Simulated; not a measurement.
# Layer-resolved density of states of Sc/Pb(100)

The density of states of Sc/Pb(100), projected onto the atoms of each layer (r²SCAN, 5 × 5 k-points in the plane). Symbols along the top name the layers, the dashed line is the Fermi level. The brightest or darkest 1 % of values share one colour.

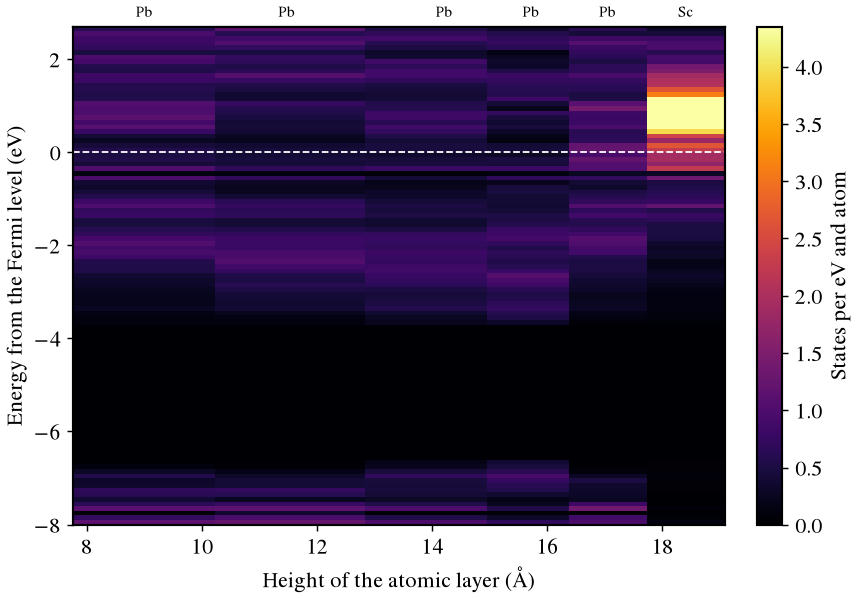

Within 1 eV of the Fermi level the Sc layer at 18.4 Å (one atom a cell, where full layers have four) has the most states, 3.47 per eV and atom, and the Pb layers at 11.5 and 15.7 Å the fewest, 0.40. There is one Sc atom to 49.0 Å² of surface. Sc sits on the upper face alone, on top of metal atoms; whether it would rather sit elsewhere isn't told here. The lower face is bare. Only some of the empty bands were computed, so the map stops below the last of them and may lack states near its top. Spin–orbit coupling is left out.

Measured cost: 18 min on 4 threads of Arm Neoverse V2, shared host (relaxation of atoms and DOS, r2SCAN, ScPb16, 17 atoms, k-mesh 5×5×1, cutoff 500 eV).
